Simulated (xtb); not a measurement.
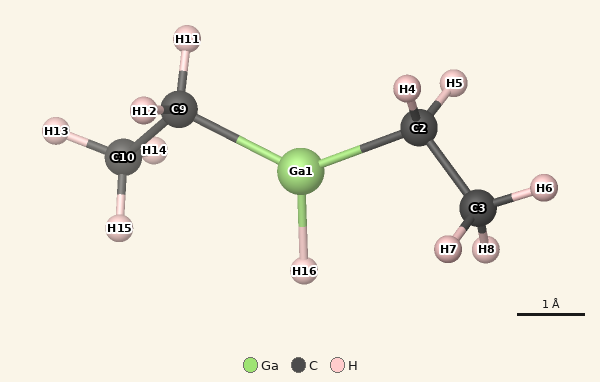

Figure 1. The structure as given in the input (ball-and-stick view, seen at a tilt; atoms are numbered from 1 in the order of the input). Sticks mark near contacts. Bond lengths as drawn: C–C 1.53 Å, C–Ga 2.06 Å, C–H 1.09 to 1.10 Å and Ga–H 1.61 Å.

**Run report: C4H11Ga, energy and gradient calculation**

- system: C4H11Ga
- method: GFN2-xTB (xtb 6.7.1)

The geometry comes from this level: GFN2-xTB.

Input file (struc.tmol):
```
$coord
     -0.173117810277     -0.310349721447     -0.010695849865  ga
      3.649684756273     -0.612894874000      0.677731377336  c
      4.175897892937     -3.122829112728      2.023651015078  c
      4.323409914225      0.978349009241      1.824114833579  h
      4.723502729331     -0.539649089409     -1.095795487887  h
      6.197791462719     -3.452000506376      2.253233841959  h
      3.296665018932     -3.142595647991      3.890341378245  h
      3.381608208234     -4.693928515480      0.942538699180  h
     -2.375310149610      2.811099891210     -0.771990916432  c
     -4.868954949143      1.937214942138     -1.957605087022  c
     -1.390989605815      4.122078492907     -2.041811283136  h
     -2.766880299893      3.876867630976      0.964440624964  h
     -6.173999810810      3.510128481970     -2.224150956901  h
     -4.528728657666      1.054920711811     -3.791754366323  h
     -5.783053270147      0.533091739757     -0.749163024847  h
     -1.687525429291     -2.949503432577      0.066896304812  h
$end
```

Hardware: 1 thread of Intel Xeon @ 2.50GHz (Skylake/Cascade Lake), 128 GiB of memory available, shared host.

Run as:
```bash
xtb --gfn 2 --grad -- struc.tmol > struc.out 2> xtb.err
```

What the program printed:
```
* xtb version 6.7.1
   ID    Z sym.   atoms
    1   31 ga     1
    2    6 c      2, 3, 9, 10
    3    1 h      4-8, 11-16

           -------------------------------------------------
          |                Calculation Setup                |
           -------------------------------------------------

          program call               : xtb --gfn 2 --grad -- struc.tmol
          coordinate file            : struc.tmol
          omp threads                :                     1

           -------------------------------------------------
          |                 G F N 2 - x T B                 |
           -------------------------------------------------

      * Hamiltonian:
        H0-scaling (s, p, d)           1.850000    2.230000    2.230000
        zeta-weighting                 0.500000
      * Dispersion:
        s8                             2.700000
        a1                             0.520000
        a2                             5.000000
        s9                             5.000000
      * Repulsion:
        kExp                           1.500000    1.000000
        rExp                           1.000000
      * Coulomb:
        alpha                          2.000000
        third order                    shell-resolved
        anisotropic                    true
        a3                             3.000000
        a5                             4.000000
        cn-shift                       1.200000
        cn-exp                         4.000000
        max-rad                        5.000000

          ...................................................
          :                      SETUP                      :
          :.................................................:
          :  # basis functions                  37          :
          :  # atomic orbitals                  36          :
          :  # shells                           22          :
          :  # electrons                        30          :
          :  max. iterations                   250          :
          :  Hamiltonian                  GFN2-xTB          :
          :  restarted?                      false          :
          :  GBSA solvation                  false          :
          :  PC potential                    false          :
          :  electronic temp.          300.0000000     K    :
          :  accuracy                    1.0000000          :
          :  -> integral cutoff          0.2500000E+02      :
          :  -> integral neglect         0.1000000E-07      :
          :  -> SCF convergence          0.1000000E-05 Eh   :
          :  -> wf. convergence          0.1000000E-03 e    :
          :  Broyden damping             0.4000000          :
          :  net charge                          0          :
          :  unpaired electrons                  0          :
          ...................................................

 iter      E             dE          RMSdq      gap      omega  full diag
   1    -15.4547014 -0.154547E+02  0.120E+01    4.18       0.0  T
   2    -15.5114359 -0.567346E-01  0.707E+00    4.44       1.0  T
   3    -15.5102837  0.115220E-02  0.283E+00    4.14       1.0  T
   4    -15.5149793 -0.469559E-02  0.457E-01    4.33       1.0  T
   5    -15.5154912 -0.511900E-03  0.184E-01    4.34       1.0  T
   6    -15.5156006 -0.109361E-03  0.847E-02    4.36       1.0  T
   7    -15.5156006  0.348603E-07  0.222E-02    4.35       1.1  T
   8    -15.5156018 -0.119355E-05  0.917E-03    4.35       2.7  T
   9    -15.5156019 -0.101076E-06  0.287E-03    4.36       8.7  T
  10    -15.5156019 -0.284069E-07  0.439E-04    4.35      57.0  T
  11    -15.5156019 -0.538062E-09  0.204E-04    4.35     122.6  T

   *** convergence criteria satisfied after 11 iterations ***

         #    Occupation            Energy/Eh            Energy/eV
      -------------------------------------------------------------
         1        2.0000           -0.6049712             -16.4621
       ...           ...                  ...                  ...
         9        2.0000           -0.4702640             -12.7965
        10        2.0000           -0.4551337             -12.3848
        11        2.0000           -0.4544258             -12.3656
        12        2.0000           -0.4350374             -11.8380
        13        2.0000           -0.4335276             -11.7969
        14        2.0000           -0.3877464             -10.5511
        15        2.0000           -0.3685317             -10.0283 (HOMO)
        16                         -0.2084969              -5.6735 (LUMO)
        17                         -0.1647328              -4.4826
        18                         -0.0381722              -1.0387
        19                         -0.0199593              -0.5431
        20                         -0.0025864              -0.0704
       ...                                ...                  ...
        36                          1.3047848              35.5050
      -------------------------------------------------------------
                  HL-Gap            0.1600348 Eh            4.3548 eV
             Fermi-level           -0.2885143 Eh           -7.8509 eV

 SCC (total)                   0 d,  0 h,  0 min,  0.011 sec
 SCC setup                      ...        0 min,  0.000 sec (  1.015%)
 Dispersion                     ...        0 min,  0.000 sec (  0.756%)
 classical contributions        ...        0 min,  0.000 sec (  0.268%)
 integral evaluation            ...        0 min,  0.001 sec ( 12.793%)
 iterations                     ...        0 min,  0.006 sec ( 51.278%)
 molecular gradient             ...        0 min,  0.004 sec ( 32.541%)
 printout                       ...        0 min,  0.000 sec (  1.227%)

         :::::::::::::::::::::::::::::::::::::::::::::::::::::
         ::                     SUMMARY                     ::
         :::::::::::::::::::::::::::::::::::::::::::::::::::::
         :: total energy             -15.315528910445 Eh    ::
         :: gradient norm              0.000540573798 Eh/a0 ::
         :: HOMO-LUMO gap              4.354768838212 eV    ::
         ::.................................................::
         :: SCC energy               -15.515595294489 Eh    ::
         :: -> isotropic ES            0.013406633093 Eh    ::
         :: -> anisotropic ES          0.003522143993 Eh    ::
         :: -> anisotropic XC          0.007569938879 Eh    ::
         :: -> dispersion             -0.008043167572 Eh    ::
         :: repulsion energy           0.200066384044 Eh    ::
         :: add. restraining           0.000000000000 Eh    ::
         :: total charge              -0.000000000000 e     ::
         :::::::::::::::::::::::::::::::::::::::::::::::::::::

           -------------------------------------------------
          |                Property Printout                |
           -------------------------------------------------

    * Orbital Energies and Occupations

         #    Occupation            Energy/Eh            Energy/eV
      -------------------------------------------------------------
         1        2.0000           -0.6049712             -16.4621
       ...           ...                  ...                  ...
         3        2.0000           -0.5642069             -15.3529
         4        2.0000           -0.5575451             -15.1716
         5        2.0000           -0.5249880             -14.2856
         6        2.0000           -0.4947353             -13.4624
         7        2.0000           -0.4932443             -13.4219
         8        2.0000           -0.4832970             -13.1512
         9        2.0000           -0.4702640             -12.7965
        10        2.0000           -0.4551337             -12.3848
        11        2.0000           -0.4544258             -12.3656
        12        2.0000           -0.4350374             -11.8380
        13        2.0000           -0.4335276             -11.7969
        14        2.0000           -0.3877464             -10.5511
        15        2.0000           -0.3685317             -10.0283 (HOMO)
        16                         -0.2084969              -5.6735 (LUMO)
        17                         -0.1647328              -4.4826
        18                         -0.0381722              -1.0387
        19                         -0.0199593              -0.5431
        20                         -0.0025864              -0.0704
        21                          0.0336423               0.9155
        22                          0.1324347               3.6037
        23                          0.1571378               4.2759
        24                          0.1617771               4.4022
        25                          0.1651492               4.4939
        26                          0.1738575               4.7309
       ...                                ...                  ...
        36                          1.3047848              35.5050
      -------------------------------------------------------------
                  HL-Gap            0.1600348 Eh            4.3548 eV
             Fermi-level           -0.2885143 Eh           -7.8509 eV

     #   Z          covCN         q      C6AA      α(0)
     1  31 ga       2.627     0.088   216.527    32.999
     2   6 c        3.668    -0.114    22.960     6.870
     3   6 c        3.771    -0.090    22.259     6.723
     4   1 h        0.924     0.045     2.380     2.412
     5   1 h        0.924     0.043     2.406     2.426
     6   1 h        0.924     0.036     2.506     2.475
     7   1 h        0.924     0.042     2.423     2.434
     8   1 h        0.924     0.055     2.260     2.351
     9   6 c        3.668    -0.114    22.957     6.869
    10   6 c        3.772    -0.091    22.259     6.723
    11   1 h        0.924     0.045     2.379     2.412
    12   1 h        0.924     0.043     2.406     2.426
    13   1 h        0.924     0.036     2.505     2.475
    14   1 h        0.924     0.043     2.415     2.430
    15   1 h        0.924     0.055     2.261     2.351
    16   1 h        0.884    -0.121     6.399     3.959

 Mol. C6AA /au·bohr⁶  :       2607.493453
 Mol. C8AA /au·bohr⁸  :      99667.200808
 Mol. α(0) /au        :         88.336991

Wiberg/Mayer (AO) data.
largest (>0.10) Wiberg bond orders for each atom

 ---------------------------------------------------------------------------
     #   Z sym  total        # sym  WBO       # sym  WBO       # sym  WBO
 ---------------------------------------------------------------------------
     1  31 ga   2.955 --     9 c    0.855     2 c    0.855    16 h    0.769
     2   6 c    3.961 --     3 c    1.002     5 h    0.933     4 h    0.931
                             1 ga   0.855     9 c    0.131    16 h    0.104
     3   6 c    3.997 --     2 c    1.002     6 h    0.981     7 h    0.971
                             8 h    0.962
     4   1 h    0.998 --     2 c    0.931
     5   1 h    0.998 --     2 c    0.933
     6   1 h    0.993 --     3 c    0.981
     7   1 h    0.998 --     3 c    0.971
     8   1 h    0.996 --     3 c    0.962
     9   6 c    3.961 --    10 c    1.002    12 h    0.933    11 h    0.931
                             1 ga   0.855     2 c    0.131    16 h    0.104
    10   6 c    3.997 --     9 c    1.002    13 h    0.981    14 h    0.971
                            15 h    0.962
    11   1 h    0.998 --     9 c    0.931
    12   1 h    0.998 --     9 c    0.933
    13   1 h    0.993 --    10 c    0.981
    14   1 h    0.998 --    10 c    0.971
    15   1 h    0.996 --    10 c    0.962
    16   1 h    0.985 --     1 ga   0.769     9 c    0.104     2 c    0.104
 ---------------------------------------------------------------------------

Topologies differ in total number of bonds
Writing topology from bond orders to xtbtopo.mol

molecular dipole:
                 x           y           z       tot (Debye)
 q only:        0.139       0.250      -0.006
   full:        0.227       0.403      -0.013       1.176
molecular quadrupole (traceless):
                xx          xy          yy          xz          yz          zz
 q only:        1.482      -2.119      -1.088       1.073      -0.578      -0.395
  q+dip:        2.213      -2.822      -1.147       1.024      -0.547      -1.065
   full:        0.084      -2.333      -2.646      -0.015       0.182       2.562

           -------------------------------------------------
          | TOTAL ENERGY              -15.315528910445 Eh   |
          | GRADIENT NORM               0.000540573798 Eh/α |
          | HOMO-LUMO GAP               4.354768838212 eV   |
           -------------------------------------------------

------------------------------------------------------------------------
------------------------------------------------------------------------
 total:
 *  cpu-time:     0 d,  0 h,  0 min,  0.022 sec
 * ratio c/w:     1.000 speedup
 SCF:
 *  cpu-time:     0 d,  0 h,  0 min,  0.011 sec
 * ratio c/w:     1.000 speedup
```

Standard error:
```
normal termination of xtb
```

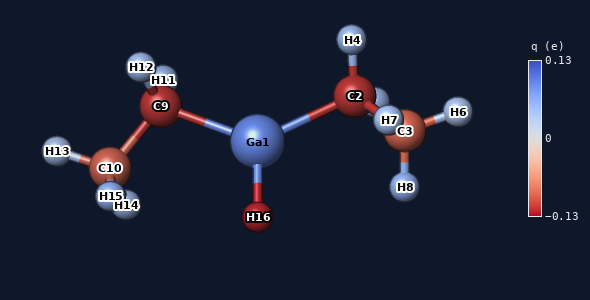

Figure 2. Mulliken charges, as the colour of each atom (ball-and-stick view, seen at a tilt; atoms are numbered from 1 in the order of the input). By element: Ga +0.09, C −0.11 to −0.09 and H −0.12 to +0.05 e.

Key numbers:

```json
{"quantity": "outcome", "value": "converged"}
{"quantity": "electrons treated", "value": "30"}
{"quantity": "total energy", "value": "−15.315529 hartree"}
{"quantity": "dispersion energy", "value": "−0.008043 hartree"}
{"quantity": "basis functions", "value": "37"}
{"quantity": "largest force", "value": "0.011 eV/Å"}
{"quantity": "HOMO", "value": "−10.03 eV"}
{"quantity": "LUMO", "value": "−5.67 eV"}
{"quantity": "dipole moment", "value": "1.18 D"}
{"quantity": "peak memory", "value": "0.071 GiB"}
```
